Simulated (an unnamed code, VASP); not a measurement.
## Ge10HCl (Cl-terminated Ge(111)): VASP beside the unnamed code

Aim: how closely do two programs agree when they are given the same cell, functional and k mesh?

Main program and level: unnamed code; plane waves, with VASP 6.6.1 beside it; band structure at PBE.

## Step 1: Set-up

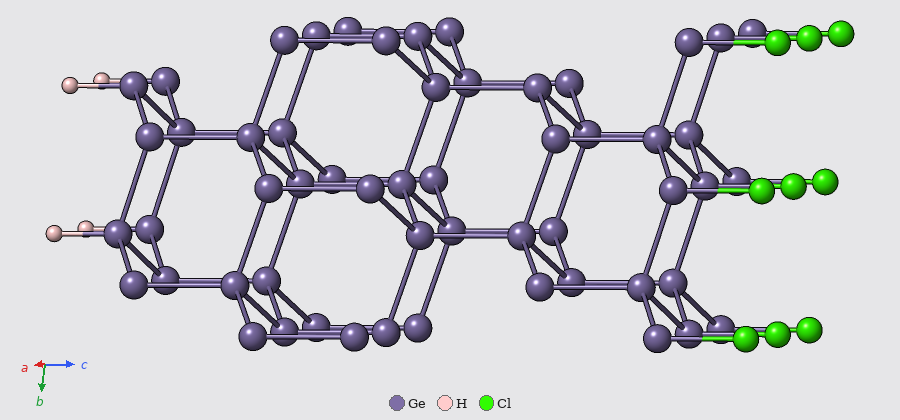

Start, viewed from the side, with the c axis across the page; germanium purple, hydrogen pink, chlorine green. 2×2×1 cells are drawn. Some periodic images of atoms are drawn too.

The cell holds 12 atoms: 10 Ge, 1 H and 1 Cl. Its edges and angles: a = 4.093 Å, b = 4.093 Å, c = 33.915 Å, α = 90.0°, β = 90.0°, γ = 60.0°. It derives from Ge. As first built, before any earlier steps moved the atoms: 10 layers of Ge at this functional's lattice, Cl on top and H below. Vacuum lies along c.

Structure file:

```cif
data_structure
_symmetry_space_group_name_H-M 'P 1'
_symmetry_Int_Tables_number 1
_cell_length_a 4.0934
_cell_length_b 4.0934
_cell_length_c 33.9146
_cell_angle_alpha 90.000
_cell_angle_beta 90.000
_cell_angle_gamma 60.000
_cell_volume 492.14
loop_
_atom_site_label
_atom_site_type_symbol
_atom_site_fract_x
_atom_site_fract_y
_atom_site_fract_z
_atom_site_occupancy
Ge1 Ge 0.33333 0.33333 0.28307 1
Ge2 Ge 0.66667 0.66667 0.30633 1
Ge3 Ge 0.66667 0.66667 0.37992 1
Ge4 Ge 0.00000 0.00000 0.40467 1
Ge5 Ge 0.00000 0.00000 0.47867 1
Ge6 Ge 0.33333 0.33333 0.50354 1
Ge7 Ge 0.33333 0.33333 0.57752 1
Ge8 Ge 0.66667 0.66667 0.60242 1
Ge9 Ge 0.66667 0.66667 0.67630 1
Ge10 Ge 0.00000 0.00000 0.69971 1
H11 H 0.33333 0.33333 0.23666 1
Cl12 Cl 0.00000 0.00000 0.76420 1
```

## Step 2: unnamed code: band structure, PBE

The unnamed code runs on its default PAW (the set named soft_2) files.

Levels along a path test the potential and the projectors away from the mesh points.

input.yaml reads:

```yaml
crystal:
  lattice:
    - [4.0934265367, 0.0, 0.0]
    - [2.0467132684, 3.5450113693, 0.0]
    - [0.0, 0.0, 33.9146422789]
  atoms:
    - { symbol: Ge, position: [0.33333333, 0.33333333, 0.2830745395] }
    - { symbol: Ge, position: [0.66666667, 0.66666667, 0.3063304673] }
    - { symbol: Ge, position: [0.66666667, 0.66666667, 0.3799167125] }
    - { symbol: Ge, position: [0.0, 0.0, 0.4046672559] }
    - { symbol: Ge, position: [0.0, 0.0, 0.4786689879] }
    - { symbol: Ge, position: [0.33333333, 0.33333333, 0.5035419428] }
    - { symbol: Ge, position: [0.33333333, 0.33333333, 0.5775240526] }
    - { symbol: Ge, position: [0.66666667, 0.66666667, 0.6024193719] }
    - { symbol: Ge, position: [0.66666667, 0.66666667, 0.6763006081] }
    - { symbol: Ge, position: [0.0, 0.0, 0.6997112726] }
    - { symbol: H, position: [0.33333333, 0.33333333, 0.236661524] }
    - { symbol: Cl, position: [0.0, 0.0, 0.7642001949] }
hamiltonian:
  xc: pbe
  pseudopotentials: { kind: paw }
kpoints:
  mp_grid: { grid: [9, 9, 1] }
  band_path:
    path:
      - [0.0, 0.0, 0.0]
      - [0.0, -0.03846, 0.0]
      - [0.0, -0.07692, 0.0]
      - [0.0, -0.15385, 0.0]
      - [0.0, -0.19231, 0.0]
      - [0.0, -0.26923, 0.0]
      - [0.0, -0.30769, 0.0]
      - [0.0, -0.34615, 0.0]
      - [0.0, -0.42308, 0.0]
      - [0.0, -0.46154, 0.0]
      - [0.0, -0.5, 0.0]
      - [0.02564, -0.48718, 0.0]
      - [0.05128, -0.47436, 0.0]
      - [0.10256, -0.44872, 0.0]
      - [0.12821, -0.4359, 0.0]
      - [0.17949, -0.41026, 0.0]
      - [0.20513, -0.39744, 0.0]
      - [0.25641, -0.37179, 0.0]
      - [0.28205, -0.35897, 0.0]
      - [0.30769, -0.34615, 0.0]
      - [0.33333, -0.33333, 0.0]
      - [0.30769, -0.30769, 0.0]
      - [0.25641, -0.25641, 0.0]
      - [0.23077, -0.23077, 0.0]
      - [0.20513, -0.20513, 0.0]
      - [0.15385, -0.15385, 0.0]
      - [0.12821, -0.12821, 0.0]
      - [0.07692, -0.07692, 0.0]
      - [0.05128, -0.05128, 0.0]
      - [0.0, 0.0, 0.0]
    npoints: 1
scf:
  occupations: { method: gaussian, width: 0.03 }
  n_extra_bands: 12
efield:
  axis: 3
  dipole_correction: true
  ramp_width: 0.04
output:
  forces: true
  eigenvalues: true
```

Launch:

```
$ dft run input.yaml --threads 4 --pin off --max-ram 9216MiB --backend cpu --events-out ev --progress --plain --runs-dir out
```

Numbers of over 12 decimals in the logs are rounded to 6 here.

What it wrote:

```text
scf.n_extra_bands = 12 over 74 filled bands (N_el = 148.0): the run solves 86 bands
Engine: dft, aarch64-unknown-linux-gnu
Pseudopotentials: kind: paw
Pseudopotential: Ge, paw, valence charge 14, recommended cutoff 420 eV (normal), Ge.paw
Pseudopotential: H, paw, valence charge 1, recommended cutoff 420 eV (normal), H.paw
Pseudopotential: Cl, paw, valence charge 7, recommended cutoff 420 eV (normal), Cl.paw
Functional definition: PBE
  parameter kappa = 0.804
  parameter beta = 0.066725
  exchange = pbe_x(kappa = kappa, mu = beta*pi^2/3)
  correlation = pbe_c(beta = beta)
Crystal: 12 atoms, lattice volume = 492.144 Å³
Basis set: ecut = 420 eV, 9533 PW (Γ), exchange–correlation on 60×60×480 points (8 copies of the dense FFT grid, shifted against one another)
Bands: 86, of which v1, the nominal top of the filled ones, is band 74 counted from 1 (73 counted from 0)
Symmetry: 6 space group operations
Space group: P3m1 (ITA 156), of the structure as read, at distance tolerance 7.9e-5 Å
k-points: 12 of 81 (time reversal used)
Non-local potential: Ge, projectors of the file, l = 0: 2, l = 1: 2, l = 2: 3, l = 3: 1
Non-local potential: H, projectors of the file, l = 0: 2, l = 1: 1
Non-local potential: Cl, projectors of the file, l = 0: 2, l = 1: 2, l = 2: 2
PAW form: soft (Blöchl's): semilocal exchange-correlation on the pseudo side does not see the compensation charge
PAW one-centre angular grid: Ge, 590 points (default); XC on 64 Gauss nodes
PAW one-centre angular grid: H, 110 points (default); XC on 64 Gauss nodes
PAW one-centre angular grid: Cl, 110 points (default); XC on 64 Gauss nodes
Initial density: superposition of atomic densities (neutral atoms: chi_scale 0, normalization atom), corrected by the library's trained network
Initial wavefunctions: pseudopotential atomic-orbital guess
Functional: x = pbe(κ = 0.804, μ = 0.219515), c = pbe(β = 0.066725)
SCF iter   1: F=—  HF=-44046.034011 eV  |F-HF|=—  |Δ(HF+E_count)|=         —  Δρ=1.43e-3  dr2=4.01e-2  ethr=1.77e-3  p=-0.140 e·Å  D=-5.14e-2 V/Å  ΔV_dip=1.74 eV  dr2_dipole=1.94e-2  V_vac-E_F(+/−)=6.18/4.43 eV  ⟨swp⟩=6.6  Hψ=3717  notcnv=0  defer=9
efield: sawtooth ramp at fractional position 0.9804 (placed from the atoms, in the widest stretch of the axis that holds none; the zero of the levels goes with the place), width 0.0400; the density the first Hamiltonian is built on has a dipole p = -0.140 e·Å; the dipole correction subtracts the counter field D = -5.14e-2 V/Å, which shifts the + side's vacuum level by +1.74 eV against the − side's; the planar-averaged density in the ramp window peaks in size at 8.3e-6 e/Å³
preconditioner: auto → LDOS  [metal: Δε(μ)=0.000 eV  Ē_g=21.182 eV  σ=0.030 eV  W_gap=0.00  n_scr=114 (ndim 8)  ℏωp=20.4 eV  f_vac=0.446  D(μ)=0.93/eV (n_scr^D=6)  β→1.0]
SCF iter   2: F=—  HF=-44046.044286 eV  |F-HF|=—  |Δ(HF+E_count)|=   1.03e-2  Δρ=1.66e-3  dr2=1.04e-1  ethr=2.71e-5  p=-0.083 e·Å  D=-3.06e-2 V/Å  ΔV_dip=1.04 eV  dr2_dipole=4.69e-2  V_vac-E_F(+/−)=5.70/4.66 eV  ⟨swp⟩=3.0  Hψ=2225  notcnv=0  defer=73
SCF iter   3: F=—  HF=-44046.027126 eV  |F-HF|=—  |Δ(HF+E_count)|=   1.72e-2  Δρ=5.13e-4  dr2=9.69e-3  ethr=2.71e-5  p=-0.139 e·Å  D=-5.11e-2 V/Å  ΔV_dip=1.73 eV  dr2_dipole=9.39e-4  V_vac-E_F(+/−)=6.04/4.31 eV  ⟨swp⟩=3.1  Hψ=1415  notcnv=0  defer=73
SCF iter   4: F=—  HF=-44046.025619 eV  |F-HF|=—  |Δ(HF+E_count)|=   1.51e-3  Δρ=1.31e-4  dr2=4.77e-4  ethr=6.55e-6  p=-0.129 e·Å  D=-4.75e-2 V/Å  ΔV_dip=1.61 eV  dr2_dipole=1.99e-5  V_vac-E_F(+/−)=6.02/4.41 eV  ⟨swp⟩=2.0  Hψ=1371  notcnv=0  defer=68
SCF iter   5: F=—  HF=-44046.025542 eV  |F-HF|=—  |Δ(HF+E_count)|=   7.66e-5  Δρ=5.53e-5  dr2=8.44e-5  ethr=3.22e-7  p=-0.130 e·Å  D=-4.77e-2 V/Å  ΔV_dip=1.62 eV  dr2_dipole=5.14e-6  V_vac-E_F(+/−)=6.00/4.38 eV  ⟨swp⟩=2.3  Hψ=1328  notcnv=0  defer=68
SCF iter   6: F=—  HF=-44046.025667 eV  |F-HF|=—  |Δ(HF+E_count)|=   1.24e-4  Δρ=1.83e-5  dr2=1.50e-6  ethr=5.70e-8  p=-0.129 e·Å  D=-4.76e-2 V/Å  ΔV_dip=1.61 eV  dr2_dipole=7.29e-8  V_vac-E_F(+/−)=6.00/4.39 eV  ⟨swp⟩=2.8  Hψ=1213  notcnv=0  defer=68
SCF iter   7: F=—  HF=-44046.025667 eV  |F-HF|=—  |Δ(HF+E_count)|=   7.60e-7  Δρ=5.47e-6  dr2=2.15e-7  ethr=1.01e-9  p=-0.130 e·Å  D=-4.76e-2 V/Å  ΔV_dip=1.62 eV  dr2_dipole=2.90e-8  V_vac-E_F(+/−)=6.00/4.39 eV  ⟨swp⟩=3.0  Hψ=1938  notcnv=0  defer=68
SCF iter   8: F=-44046.025668 eV  HF=-44046.025668 eV  |F-HF|=5.20e-9  |Δ(HF+E_count)|=   5.91e-8  Δρ=1.40e-6  dr2=2.14e-8  ethr=6.76e-11  p=-0.130 e·Å  D=-4.76e-2 V/Å  ΔV_dip=1.62 eV  dr2_dipole=2.07e-9  V_vac-E_F(+/−)=6.00/4.39 eV  ⟨swp⟩=12.2  Hψ=4195  notcnv=0
SCF 1 converged in 8 iterations: F = -44046.025668 eV  dr2 = 2.14e-8
  greatest PAW one-centre occupation: 0.998 electrons in one spin orbital (limit 2), on the Ge atom at site 9 (counted from 0), in its partial waves of l = 2
NSCF: frozen V_eff on 30 k-points
efield: sawtooth ramp at fractional position 0.9804 (kept from the solve that this one continues, or follows in the run), width 0.0400; the density the first Hamiltonian is built on has a dipole p = -0.130 e·Å; the dipole correction subtracts the counter field D = -4.76e-2 V/Å, which shifts the + side's vacuum level by +1.62 eV against the − side's; the planar-averaged density in the ramp window peaks in size at 5.2e-6 e/Å³
SCF converged after 8 iterations
Free energy (F): -44046.025668 eV
Harris-Foulkes:  -44046.025668 eV  (|F-HF|=5.20e-9)
Internal energy: -44046.025208 eV  (E = F + TS)
E sigma→0 (E₀):  -44046.025438 eV
Entropy (-TS):   -0.000459 eV (-0.038 meV/atom)
Fermi energy:    1.573111 eV
Dipole field:    D = -0.047581 V/Å  (p = -0.129408 e·Å, saw-weighted, corrected)
Work function:   Φ+ = 6.0038 eV   Φ− = 4.3901 eV
Levels:          The Fermi level and band energies are counted from a zero that moves with the ramp; work functions are not
--- Per-component energies (eV) ---
  E_band       = -2487.745464
  E_kinetic    = 1279.847302
  E_local      = -204606.074117  (includes V_loc(G=0)·N_el)
  E_nonlocal   = 4212.620030
  E_hartree    = 100261.133085
  E_xc         = -866.871925
  E_vxc        = -772.945155  (∫ρ·V_xc dr)
  E_paw        = -20856.963721  (= ΣΔE_a)
  E_vpaw       = -3123.968693  (= ΣTr[D̂ρ^β])
  E_aug_tail   = 0.002195  (compensation charges beyond the density's cutoff)
  E_efield     = 0.003079  (sawtooth field / dipole correction)
  E_vefield    = 0.478109  (∫n·V_field dr)
  E_ewald      = 76530.278864
  E_smearing   = -0.000459  (= −TS)
  E_closure    = 0.000000  (closes the sum)
  Σ components = -44046.025668   (vs F -44046.025668, Δ=0.00e0)
--- Forces (eV/Å), atoms counted from 1 ---
  atom   1  Ge     0.00000000     0.00000000    -0.11701687
  atom   2  Ge    -0.00000000    -0.00000000     0.01723153
  atom   3  Ge     0.00000000     0.00000000     0.01381031
  atom   4  Ge    -0.00000000    -0.00000000     0.01740784
  atom   5  Ge    -0.00000000     0.00000000     0.00697982
  atom   6  Ge    -0.00000000    -0.00000000    -0.01460258
  atom   7  Ge     0.00000000     0.00000000    -0.02476698
  atom   8  Ge    -0.00000000    -0.00000000    -0.01454380
  atom   9  Ge     0.00000000     0.00000000    -0.00712904
  atom  10  Ge    -0.00000000    -0.00000000     0.05657051
  atom  11  H     -0.00000000    -0.00000000     0.19319993
  atom  12  Cl    -0.00000000     0.00000000    -0.12708963
  max |Σ_I F_I| component: 5.11e-5 eV/Å
--- Band table (eV; the first three rows and the last of 12) ---
  k-point 0: bands = [... 70 lower, 1.3006, 1.3006, 1.5351, 1.5721, 1.5721, 1.6859, 1.8239, 2.0864, ... 8 higher]
  k-point 1: bands = [... 70 lower, 0.7122, 0.8812, 1.0999, 1.3788, 2.6155, 2.7421, 2.8687, 3.0424, ... 8 higher]
  k-point 2: bands = [... 70 lower, 0.2573, 0.5346, 0.6705, 0.9550, 2.5310, 3.0210, 3.1609, 3.2643, ... 8 higher]
  k-point 11: bands = [... 70 lower, -0.7909, -0.7287, -0.5389, -0.2988, 3.3176, 3.5161, 3.5978, 4.1745, ... 8 higher]
```

Run time: 42 s. Hardware: 4 threads of Arm Neoverse V1, shared host; peak memory 1.6 GiB; 2.8 min of CPU time.

Reading the cycles: dr2 is the Hartree energy of the density residual (eV), the measure of convergence; HF is the Harris–Foulkes estimate of the energy, which meets the free energy F at convergence.

(Part 1 of 2 ends here.)

[Lines on the potential files, build, host, timing and source positions are cut from VASP's logs without a mark.]

[Logs are printed without paths, hosts, clocks, repeated set-up lines and the standing remarks that a program may print on its own settings, such as how far it seeks lower states.]

[Hosts, paths, dates, database ids (printed as entryN), source tags and the programs' standing remarks are cut or masked in the printed files.]
